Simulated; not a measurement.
# WC2: candidate structures, part 3 of 3

Which of 2 starting structures gives the lowest energy for WC2? Each is relaxed alike.

DFT PBE, scalar-relativistic, plane waves, PAW. The steps go on from the part before.

## 8. The relaxation (candidate B)

The input, input.yaml:

```yaml
crystal:
  lattice:
    - [3.372388535, 0.0, 0.0]
    - [-1.6861942675, 2.9205741428, 0.0]
    - [0.0, 0.0, 2.7437364092]
  atoms:
    - { symbol: W, position: [0.0, 0.0, 0.0] }
    - { symbol: C, position: [0.3333333333, 0.6666666667, 0.5] }
    - { symbol: C, position: [0.6666666667, 0.3333333333, 0.5] }
basis:
  ecutwfc: 420
kpoints:
  mp_grid: { grid: [15, 15, 16] }
hamiltonian:
  xc: pbe
scf:
  occupations: { method: gaussian, width: 0.1 }
output:
  forces: true
  stress: true
  eigenvalues: true
relax:
  adjacent_minimum: "off"
  f_tol: 0.01
  max_steps: 80
  cell: { stress_tol: 0.05 }
```

On the command line:

```
> dft run input.yaml --threads 1 --pin off --max-ram 2560MiB --backend cpu --events-out ev --progress --plain --runs-dir out
```

Standard output:

```text
Warning: RAYON_NUM_THREADS=1 ignored (pool sized by the plan → 1); use --threads N
Engine: dft, x86_64-unknown-linux-gnu
Pseudopotentials: kind: paw
Pseudopotential: W, paw, valence charge 14, recommended cutoff 420 eV (normal), W.paw
Pseudopotential: C, paw, valence charge 4, recommended cutoff 420 eV (normal), C.paw
Functional definition: PBE
  parameter kappa = 0.804
  parameter beta = 0.06672455060314922
  exchange = pbe_x(kappa = kappa, mu = beta*pi^2/3)
  correlation = pbe_c(beta = beta)
Crystal: 3 atoms, lattice volume = 27.024 Å³
Basis set: ecut = 420 eV, 549 PW (Γ), exchange–correlation on 48×48×40 points (8 copies of the dense FFT grid, shifted against one another)
Bands: 15, of which v1, the nominal top of the filled ones, is band 11 counted from 1 (10 counted from 0)
Symmetry: 24 space group operations
Space group: P6/mmm (ITA 191), of the structure as read, at distance tolerance 3.0e-5 Å
k-points: 243 of 3600
Non-local potential: W, projectors of the file, l = 0: 3, l = 1: 2, l = 2: 2, l = 3: 1
Non-local potential: C, projectors of the file, l = 0: 2, l = 1: 2, l = 2: 1
PAW form: soft (Blöchl's): semilocal exchange-correlation on the pseudo side does not see the compensation charge
PAW one-centre angular grid: W, 590 points (default); XC on 64 Gauss nodes
PAW one-centre angular grid: C, 110 points (default); XC on 64 Gauss nodes
Initial density: superposition of atomic densities (neutral atoms: chi_scale 0, normalization atom), corrected by the library's trained network
Initial wavefunctions: pseudopotential atomic-orbital guess
Functional: x = pbe(κ = 0.804, μ = 0.2195149727645171), c = pbe(β = 0.06672455060314922)
SCF iter   1: F=—  HF=-10880.389764 eV  |F-HF|=—  |Δ(HF+E_count)|=         —  Δρ=8.95e-3  dr2=2.07e-2  ethr=1.77e-3  ⟨swp⟩=5.2  Hψ=17333  notcnv=0
preconditioner: auto → none  [metal: Δε(μ)=0.008 eV  Ē_g=9.254 eV  σ=0.100 eV  W_gap=0.04  n_scr=8 (ndim 8)  ℏωp=26.7 eV  f_vac=0.000  D(μ)=2.01/eV (n_scr^D=20)  sad-step TF]
SCF iter   2: F=—  HF=-10880.388653 eV  |F-HF|=—  |Δ(HF+E_count)|=   1.11e-3  Δρ=5.48e-3  dr2=9.14e-3  ethr=9.41e-5  ⟨swp⟩=1.0  Hψ=5589  notcnv=0
SCF iter   3: F=—  HF=-10880.387361 eV  |F-HF|=—  |Δ(HF+E_count)|=   1.29e-3  Δρ=5.40e-4  dr2=7.36e-5  ethr=4.16e-5  ⟨swp⟩=2.2  Hψ=4782  notcnv=0
SCF iter   4: F=—  HF=-10880.387330 eV  |F-HF|=—  |Δ(HF+E_count)|=   3.12e-5  Δρ=1.38e-4  dr2=3.97e-6  ethr=3.35e-7  ⟨swp⟩=2.0  Hψ=5631  notcnv=0
SCF iter   5: F=—  HF=-10880.387329 eV  |F-HF|=—  |Δ(HF+E_count)|=   6.47e-7  Δρ=3.39e-5  dr2=1.94e-7  ethr=1.80e-8  ⟨swp⟩=2.3  Hψ=5578  notcnv=0
SCF iter   6: F=-10880.387329 eV  HF=-10880.387329 eV  |F-HF|=2.23e-9  |Δ(HF+E_count)|=   1.33e-8  Δρ=4.38e-6  dr2=4.16e-9  ethr=4.55e-10  ⟨swp⟩=5.7  Hψ=14167  notcnv=0
SCF 1 converged in 6 iterations: F = -10880.387329 eV  dr2 = 4.16e-9
relax step   1: F+E_penalty+E_count = -10880.38732934 eV  Δ(F+E_penalty+E_count) = +0.000e0 eV  max|allowed force component| = 1.036e-15 eV/Å  Δτ_max = 0.0000 Å  P = +0.078 GPa  Ω = 27.024 Å³  (6 SCF iters, dr2 threshold 1.00e-7 eV, accepted)
Crystal: 3 atoms, lattice volume = 27.182 Å³
Initial density: handed on by an earlier stage of this run
Initial wavefunctions: those handed on with the density
iter 1 solved again at ethr=1.52e-5 eV; its pass at ethr=3.10e-3 eV (dr2=3.34e-3 eV) is discarded
SCF iter   1: F=—  HF=-10880.398215 eV  |F-HF|=—  |Δ(HF+E_count)|=         —  Δρ=3.68e-3  dr2=3.41e-3  ethr=1.52e-5  ⟨swp⟩=1.4  Hψ=25238  notcnv=0
preconditioner: auto → none  [metal: Δε(μ)=0.014 eV  Ē_g=9.237 eV  σ=0.100 eV  W_gap=0.08  n_scr=8 (ndim 8)  ℏωp=26.6 eV  f_vac=0.000  D(μ)=2.07/eV (n_scr^D=20)]
SCF iter   2: F=—  HF=-10880.397248 eV  |F-HF|=—  |Δ(HF+E_count)|=   9.67e-4  Δρ=1.33e-3  dr2=2.52e-4  ethr=1.52e-5  ⟨swp⟩=2.4  Hψ=5521  notcnv=0
SCF iter   3: F=—  HF=-10880.397239 eV  |F-HF|=—  |Δ(HF+E_count)|=   9.02e-6  Δρ=3.83e-4  dr2=1.28e-5  ethr=1.14e-6  ⟨swp⟩=2.0  Hψ=4644  notcnv=0
iter 4 did not close the SCF: its close was put off for the readings that it lacked (scf_convergence_deferred on its scf_iter line)
SCF iter   4: F=-10880.397243 eV  HF=-10880.397243 eV  |F-HF|=3.38e-8  |Δ(HF+E_count)|=   3.22e-6  Δρ=4.22e-5  dr2=1.79e-7  ethr=5.82e-8  ⟨swp⟩=1.2  Hψ=3837  notcnv=0
iter 5 did not close the SCF: its close was put off for the readings that it lacked (scf_convergence_deferred on its scf_iter line)
SCF iter   5: F=-10880.397243 eV  HF=-10880.397243 eV  |F-HF|=1.36e-10  |Δ(HF+E_count)|=   7.24e-8  Δρ=4.92e-6  dr2=2.66e-9  ethr=8.15e-10  ⟨swp⟩=2.3  Hψ=5401  notcnv=0
SCF iter   6: F=-10880.397243 eV  HF=-10880.397243 eV  |F-HF|=2.55e-11  |Δ(HF+E_count)|=  7.84e-10  Δρ=2.82e-7  dr2=2.92e-11  ethr=1.21e-11  ⟨swp⟩=1.4  Hψ=10737  notcnv=0
SCF 2 converged in 6 iterations: F = -10880.397243 eV  dr2 = 2.92e-11
relax step   2: F+E_penalty+E_count = -10880.39724276 eV  Δ(F+E_penalty+E_count) = -9.913e-3 eV  max|allowed force component| = 1.209e-15 eV/Å  Δτ_max = 0.0000 Å  P = -2.679 GPa  Ω = 27.182 Å³  energy of the carried Pulay correction = -5.515e-4 eV  (6 SCF iters, dr2 threshold 3.00e-7 eV, accepted)
Crystal: 3 atoms, lattice volume = 27.018 Å³
iter 1 solved again at ethr=1.42e-6 eV; its pass at ethr=3.10e-3 eV (dr2=3.13e-4 eV) is discarded
SCF iter   1: F=—  HF=-10880.399469 eV  |F-HF|=—  |Δ(HF+E_count)|=         —  Δρ=8.85e-4  dr2=2.96e-4  ethr=1.42e-6  ⟨swp⟩=2.0  Hψ=21460  notcnv=0
preconditioner: auto → none  [metal: Δε(μ)=0.008 eV  Ē_g=9.288 eV  σ=0.100 eV  W_gap=0.04  n_scr=8 (ndim 8)  ℏωp=26.7 eV  f_vac=0.000  D(μ)=2.06/eV (n_scr^D=20)]
SCF iter   2: F=—  HF=-10880.399422 eV  |F-HF|=—  |Δ(HF+E_count)|=   4.70e-5  Δρ=2.39e-4  dr2=2.06e-5  ethr=1.35e-6  ⟨swp⟩=1.8  Hψ=4412  notcnv=0
iter 3 did not close the SCF: its close was put off for the readings that it lacked (scf_convergence_deferred on its scf_iter line)
SCF iter   3: F=-10880.399420 eV  HF=-10880.399420 eV  |F-HF|=2.64e-8  |Δ(HF+E_count)|=   2.73e-6  Δρ=4.23e-5  dr2=2.89e-7  ethr=9.35e-8  ⟨swp⟩=2.0  Hψ=4498  notcnv=0
iter 4 did not close the SCF: its close was put off for the readings that it lacked (scf_convergence_deferred on its scf_iter line)
SCF iter   4: F=-10880.399420 eV  HF=-10880.399420 eV  |F-HF|=3.79e-9  |Δ(HF+E_count)|=   1.52e-7  Δρ=9.14e-6  dr2=7.51e-9  ethr=1.31e-9  ⟨swp⟩=2.3  Hψ=5373  notcnv=0
iter 5 did not close the SCF: its close was put off for the readings that it lacked (scf_convergence_deferred on its scf_iter line)
SCF iter   5: F=-10880.399420 eV  HF=-10880.399420 eV  |F-HF|=1.82e-12  |Δ(HF+E_count)|=   5.48e-9  Δρ=6.98e-7  dr2=4.23e-11  ethr=3.42e-11  ⟨swp⟩=2.3  Hψ=5271  notcnv=0
SCF iter   6: F=-10880.399420 eV  HF=-10880.399420 eV  |F-HF|=1.82e-12  |Δ(HF+E_count)|=  1.82e-11  Δρ=6.80e-8  dr2=9.21e-13  ethr=1.00e-12  ⟨swp⟩=1.0  Hψ=8354  notcnv=0
SCF 3 converged in 6 iterations: F = -10880.399420 eV  dr2 = 9.21e-13
relax step   3: F+E_penalty+E_count = -10880.39941987 eV  Δ(F+E_penalty+E_count) = -2.177e-3 eV  max|allowed force component| = 1.727e-15 eV/Å  Δτ_max = 0.0000 Å  P = -0.927 GPa  Ω = 27.018 Å³  energy of the carried Pulay correction = -2.242e-4 eV  (6 SCF iters, dr2 threshold 3.00e-7 eV, accepted)
[... 13 lines left out ...]
relax step   4: F+E_penalty+E_count = -10880.39986180 eV  Δ(F+E_penalty+E_count) = -4.419e-4 eV  max|allowed force component| = 1.480e-15 eV/Å  Δτ_max = 0.0000 Å  P = +0.011 GPa  Ω = 26.928 Å³  energy of the carried Pulay correction = -5.498e-5 eV  (6 SCF iters, dr2 threshold 3.00e-7 eV, accepted)
[... 12 lines left out ...]
relax step   5: F+E_penalty+E_count = -10880.39986117 eV  Δ(F+E_penalty+E_count) = +6.296e-7 eV  max|allowed force component| = 2.220e-16 eV/Å  Δτ_max = 0.0000 Å  P = +0.001 GPa  Ω = 26.928 Å³  energy of the carried Pulay correction = -5.753e-5 eV  (6 SCF iters, dr2 threshold 1.20e-8 eV, accepted)
[... 16 lines left out ...]
relax step   6: F+E_penalty+E_count = -10880.40012071 eV  Δ(F+E_penalty+E_count) = -2.595e-4 eV  max|allowed force component| = 3.454e-16 eV/Å  Δτ_max = 0.0000 Å  P = +0.011 GPa  Ω = 26.928 Å³  stress off target by 1.07e-1 GPa  SCF on the basis re-selected at this cell (its energy is not comparable with the rows above)  (8 SCF iters)
[... 14 lines left out ...]
relax step   7: F+E_penalty+E_count = -10880.40012368 eV  Δ(F+E_penalty+E_count) = -2.974e-6 eV  max|allowed force component| = 1.480e-15 eV/Å  Δτ_max = 0.0000 Å  P = +0.001 GPa  Ω = 26.927 Å³  energy of the carried Pulay correction = -2.682e-6 eV  (6 SCF iters, dr2 threshold 2.87e-8 eV, accepted)
iter 1 solved again at ethr=3.32e-8 eV; its pass at ethr=3.10e-3 eV (dr2=7.31e-6 eV) is discarded
SCF iter   1: F=—  HF=-10880.400118 eV  |F-HF|=—  |Δ(HF+E_count)|=         —  Δρ=2.48e-6  dr2=2.38e-10  ethr=3.32e-8  ⟨swp⟩=3.3  Hψ=27550  notcnv=0
eigensolver tolerance schedule: the retry pair's looser diagonalisation over-reported the residual by 30731.11 of it (diagonalisation noise at 0.49 of the residual, at the tolerance the schedule requests for it); recorded, not acted on — ethr = c·dr2/N_el stays at c = 1.0e-1
SCF iter   2: F=—  HF=-10880.400123 eV  |F-HF|=—  |Δ(HF+E_count)|=   5.39e-6  Δρ=1.17e-6  dr2=7.59e-11  ethr=1.08e-12  ⟨swp⟩=3.9  Hψ=9342  notcnv=0
iter 3 did not close the SCF: its close was put off for the readings that it lacked (scf_convergence_deferred on its scf_iter line)
SCF iter   3: F=-10880.400123 eV  HF=-10880.400123 eV  |F-HF|=3.64e-11  |Δ(HF+E_count)|=  1.26e-10  Δρ=5.37e-7  dr2=8.70e-12  ethr=1.00e-12  ⟨swp⟩=1.0  Hψ=3654  notcnv=0
iter 4 did not close the SCF: its close was put off for the readings that it lacked (scf_convergence_deferred on its scf_iter line)
SCF iter   4: F=-10880.400123 eV  HF=-10880.400123 eV  |F-HF|=1.82e-12  |Δ(HF+E_count)|=  3.46e-11  Δρ=5.53e-8  dr2=3.56e-13  ethr=1.00e-12  ⟨swp⟩=1.0  Hψ=3645  notcnv=0
iter 5 did not close the SCF: its close was put off for the readings that it lacked (scf_convergence_deferred on its scf_iter line)
SCF iter   5: F=-10880.400123 eV  HF=-10880.400123 eV  |F-HF|=7.28e-12  |Δ(HF+E_count)|=  1.82e-12  Δρ=2.06e-8  dr2=8.59e-14  ethr=1.00e-12  ⟨swp⟩=1.0  Hψ=3645  notcnv=0
iter 6 did not close the SCF: its close was put off for the readings that it lacked (scf_convergence_deferred on its scf_iter line)
SCF iter   6: F=-10880.400123 eV  HF=-10880.400123 eV  |F-HF|=7.28e-12  |Δ(HF+E_count)|=    0.00e0  Δρ=7.61e-9  dr2=8.01e-15  ethr=1.00e-12  ⟨swp⟩=1.0  Hψ=3645  notcnv=0
SCF iter   7: F=-10880.400123 eV  HF=-10880.400123 eV  |F-HF|=1.09e-11  |Δ(HF+E_count)|=  7.28e-12  Δρ=6.38e-10  dr2=9.96e-17  ethr=1.00e-12  ⟨swp⟩=2.3  Hψ=10128  notcnv=0
SCF 8 converged in 7 iterations: F = -10880.400123 eV  dr2 = 9.96e-17
relax step   8: F+E_penalty+E_count = -10880.40012291 eV  Δ(F+E_penalty+E_count) = +7.654e-7 eV  max|allowed force component| = 1.480e-15 eV/Å  Δτ_max = 0.0000 Å  P = +0.001 GPa  Ω = 26.927 Å³  stress off target by 3.45e-3 GPa  SCF on the basis re-selected at this cell (its energy is not comparable with the rows above)  (7 SCF iters)
basis re-selected at this cell: Δ(F+E_penalty+E_count) = +7.654e-7 eV, ΔP = +0.000 GPa vs the last step (what re-selecting the basis moved, of the pressure what is left beyond the Pulay correction that the steps carried, after the strain that the cell walked since its last selection, with what the two solves' SCF thresholds leave and, on support functions, any second-order correction that the steps lacked; it is no measure of the basis error at this ecutwfc). This SCF's stress stands 3.45e-3 GPa from its target on what of the cell is left free (relax.cell.stress_tol is 5.00e-2 GPa) and its largest allowed force component is 1.48e-15 eV/Å (relax.f_tol is 1.00e-2 eV/Å): within both
SCF converged after 7 iterations
Free energy (F): -10880.400123 eV
Harris-Foulkes:  -10880.400123 eV  (|F-HF|=1.09e-11)
Internal energy: -10880.389888 eV  (E = F + TS)
E sigma→0 (E₀):  -10880.395005 eV
Entropy (-TS):   -0.010235 eV (-3.412 meV/atom)
Fermi energy:    19.968838 eV
--- Per-component energies (eV) ---
  E_band       = -40.219528
  E_kinetic    = 623.046695
  E_local      = -710.480740  (includes V_loc(G=0)·N_el)
  E_nonlocal   = 55.770365
  E_hartree    = 242.566309
  E_xc         = -362.868149
  E_vxc        = -357.820770  (∫ρ·V_xc dr)
  E_paw        = -8758.896822  (= ΣΔE_a)
  E_vpaw       = -135.867646  (= ΣTr[D̂ρ^β])
  E_aug_tail   = -0.000048  (compensation charges beyond the density's cutoff)
  E_ewald      = -1969.527496
  E_smearing   = -0.010235  (= −TS)
  E_closure    = -0.000000  (closes the sum)
  Σ components = -10880.400123   (vs F -10880.400123, Δ=0.00e0)
--- Forces (eV/Å), atoms counted from 1 ---
  atom   1  W     -0.00000000     0.00000000     0.00000000
  atom   2  C     -0.00000000     0.00000000     0.00000000
  atom   3  C      0.00000000    -0.00000000    -0.00000000
  max |Σ_I F_I| component: 1.48e-16 eV/Å
--- Stress (GPa, compression-positive) ---
       -0.000428      -0.000000      -0.000000
        0.000000      -0.000428      -0.000000
       -0.000000      -0.000000       0.003449
  P = ⅓ Tr σ = 0.0009 GPa (0.009 kbar)
--- Band table (eV; the first three rows and the last of 243) ---
  k-point 0: bands = ["-55.0680", "-19.2466", "-19.2466", "-19.0257", "2.2458", "12.6411", "12.6411", "15.1343", "15.3476", "17.2844", "20.7999", "20.7999", "21.1864", "21.1864", "23.4624"]
  k-point 1: bands = ["-55.0662", "-19.2432", "-19.2432", "-19.0578", "2.3234", "12.7014", "12.7014", "15.0074", "15.3901", "17.2971", "19.7682", "19.7682", "22.2859", "22.2859", "23.3082"]
  k-point 2: bands = ["-55.0610", "-19.2337", "-19.2337", "-19.1487", "2.5506", "12.8804", "12.8804", "14.5152", "15.5166", "17.5490", "18.6641", "18.6641", "22.7762", "22.7762", "22.9564"]
  k-point 242: bands = ["-55.0109", "-19.7619", "-19.2988", "-19.2988", "6.7584", "6.7584", "12.8250", "13.7352", "13.7352", "20.1826", "20.1826", "21.1478", "23.3590", "23.3590", "25.7543"]
--- Relaxed structure (6 steps of the walk, 6 accepted, 2 SCFs on fresh bases) ---
  F+E_penalty+E_count = -10880.40012291 eV   max|allowed force component| = 1.480e-15 eV/Å   (the final SCF, on the basis selected at the relaxed cell)
  cell:  # Å, volume = 26.9269 Å³
    - [3.333077039366394, -4.407620656129899e-34, -8.657423692858728e-34]
    - [-1.666538519683197, 2.886529388861923, 4.536537268338274e-19]
    - [-7.043580046961833e-34, 4.2618546444515625e-19, 2.7987522129753244]
  atoms:
    - { symbol: W, position: [-8.904067597169938e-35, 2.169210420658879e-34, 0.0] }
    - { symbol: C, position: [0.3333333333333333, 0.6666666666666666, 0.5] }
    - { symbol: C, position: [0.6666666666666665, 0.3333333333333333, 0.5] }
```

It took 83 s on 1 thread of an x86-64 CPU, shared host; peak memory 0.42 GiB.

The steps of the relaxation:

| step | E - E(step 1) (eV/cell) | largest force component (eV/Å) | pressure (GPa) | volume (Å³) |
| --- | --- | --- | --- | --- |
| 1 | 0.0000 | 0.0000 | 0.08 | 27.02 |
| 2 | -0.0099 | 0.0000 | -2.68 | 27.18 |
| 3 | -0.0121 | 0.0000 | -0.93 | 27.02 |
| 4 | -0.0125 | 0.0000 | 0.01 | 26.93 |
| 5 | -0.0125 | 0.0000 | 0.00 | 26.93 |
| 6 | -0.0128 | 0.0000 | 0.01 | 26.93 |
| 7 | -0.0128 | 0.0000 | 0.00 | 26.93 |
| 8 | -0.0128 | 0.0000 | 0.00 | 26.93 |

Step 1 is the start. Steps 6, 8 each repeat the geometry before them on a plane-wave basis chosen anew, so the energy can jump there without any move.

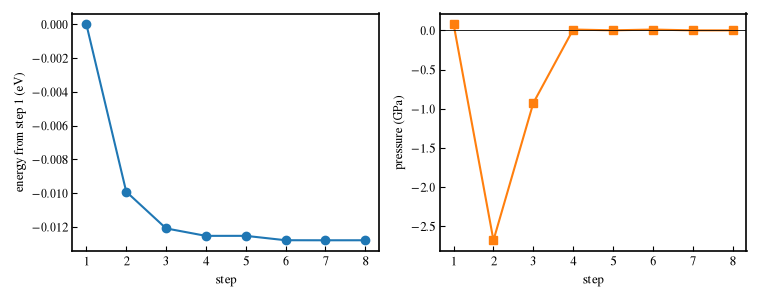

Energy and pressure along the relaxation.

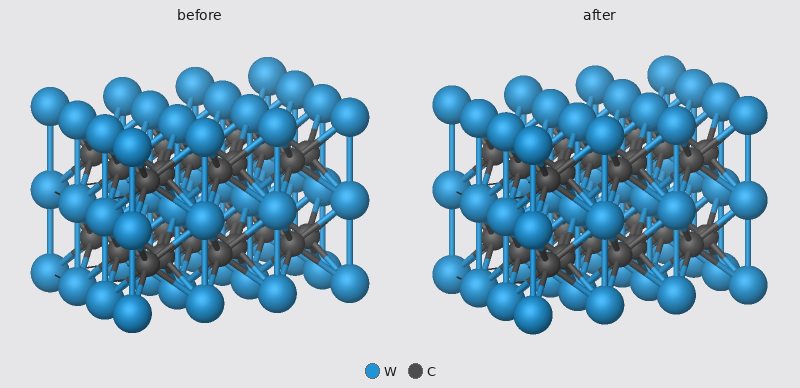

The structure before (left) and after (right) the relaxation, drawn at the same scale. The change is too small to see at this scale.

|  | before | after | change |
| --- | --- | --- | --- |
| a (Å) | 3.372 | 3.333 | -1.2 % |
| b (Å) | 3.372 | 3.333 | -1.2 % |
| c (Å) | 2.744 | 2.799 | +2.0 % |
| volume (Å³/atom) | 9.01 | 8.98 | -0.4 % |
| shortest distance (Å) | 1.947 | 1.924 | -1.2 % |
| space group (0.01 Å) | P6/mmm | P6/mmm | same |

The run keeps the 24 symmetry operations of the start, so it could not have lowered the symmetry.

## 9. Ranking

The summary covers parts 1 to 3.

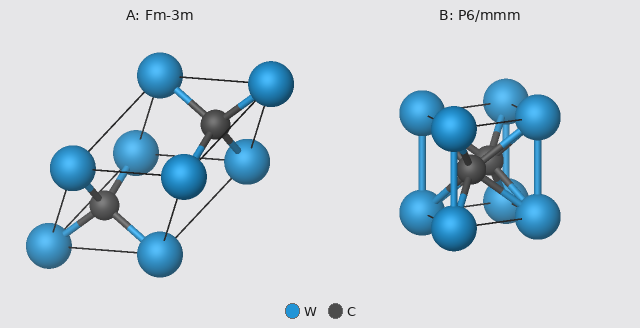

The relaxed structures, one cell each, at one scale.

Formation energies count from the elements, computed with the same settings in runs not shown here.

Rows marked E are candidates relaxed earlier by the same steps.

| candidate | start | space group at the end | atoms | volume (Å³/atom) | energy above the lowest (meV/atom) | gap on the mesh (eV) | formation energy (eV/atom) |
| --- | --- | --- | --- | --- | --- | --- | --- |
| A | fluorite type (Fm-3m, No. 225) | Fm-3m | 3 | 10.70 | 0.0 | 0.00 | +1.686 |
| E1 | cadmium chloride type (R-3m, No. 166) | R-3m | 3 | 14.51 | 1.8 | 0.00 | +1.688 |
| B | AlB2 type (P6/mmm, No. 191) | P6/mmm | 3 | 8.98 | 419.8 | 0.00 | +2.106 |

In words: A and E1 end within 1.8 meV/atom of each other, too close to rank at this accuracy. The ranking holds among these candidates alone. The lowest formation energy here, +1.69 eV/atom, is positive, so the elements lie lower than the structures tried; another structure of the compound can lie lower. The runs treat W without spin-orbit coupling.
